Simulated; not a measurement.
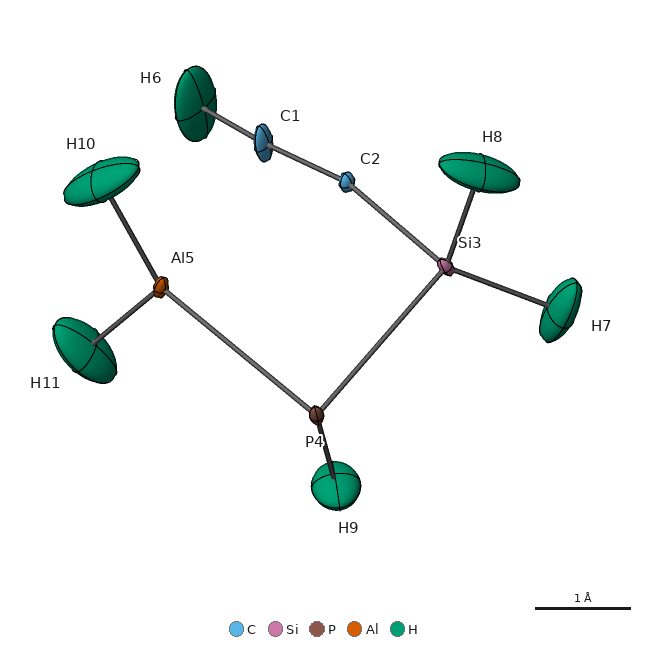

Displacement ellipsoids at the 50 % level, from the internal vibrations of the free molecule (harmonic, no overall translation or rotation; no half-axis is drawn under 0.075 Å). Vibrations computed with RKS PBE0-D4/def2-TZVP. Temperature: 200 K.

Give the displacement parameters, one line for each set of equivalent atoms.

```csv
atom,U_eq (Å²),rms amplitudes (Å)
C1,0.0122,"0.038, 0.090, 0.164"
C2,0.0040,"0.040, 0.061, 0.082"
Si3,0.0033,"0.026, 0.043, 0.086"
P4,0.0040,"0.026, 0.041, 0.098"
Al5,0.0051,"0.041, 0.053, 0.105"
H6,0.0482,"0.080, 0.189, 0.320"
H7,0.0402,"0.101, 0.160, 0.291"
H8,0.0418,"0.097, 0.158, 0.302"
H9,0.0332,"0.106, 0.168, 0.245"
H10,0.0492,"0.110, 0.181, 0.321"
H11,0.0466,"0.112, 0.187, 0.304"
```

Time and hardware: the PBE0-D4/def2-TZVP vibrational analysis behind this (11 atoms in its input) took 3 min of wall time on 4 threads of Arm Neoverse V1. The host was shared with other jobs. The program was a development build.
